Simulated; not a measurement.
# Bands of honeycomb PAs monolayer along high-symmetry lines

Honeycomb PAs monolayer, with a = 3.423 Å in the plane. The plot shows bands computed with PBE (a plane-wave cutoff of 420 eV and 18 × 18 × 1 k-points). Zero is the top of the valence band.

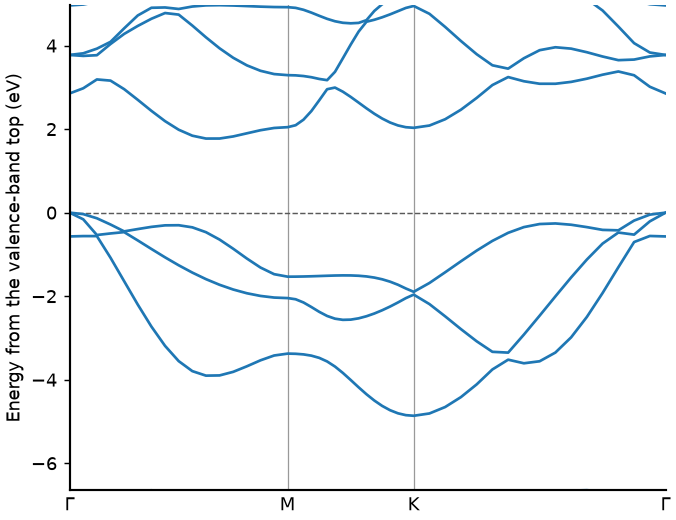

Along this path the valence-band top lies at Γ and the conduction-band bottom between M and Γ (about 38 % of the way from M). The gap between them is 1.77 eV and indirect; the smallest vertical gap is 2.19 eV, between M and Γ (about 44 % of the way from M). The top valence bands (3 of them) reach down to −4.9 eV. Gaps from PBE tend to fall short of measured ones, often by a third or more. The run leaves out spin–orbit coupling, which splits some of these bands by up to a few tenths of an eV.

| point | highest filled (eV) | lowest empty (eV) | difference (eV) |
| --- | --- | --- | --- |
| Γ | 0.00 | 2.85 | 2.85 |
| M | −1.53 | 2.05 | 3.58 |
| K | −1.90 | 2.03 | 3.93 |

Measured cost: 18 s on 2 threads of Arm Neoverse V1, shared host (SCF, bands and DOS, PBE-D3(BJ), AsP, 2 atoms, k-mesh 18×18×1, cutoff 420 eV).
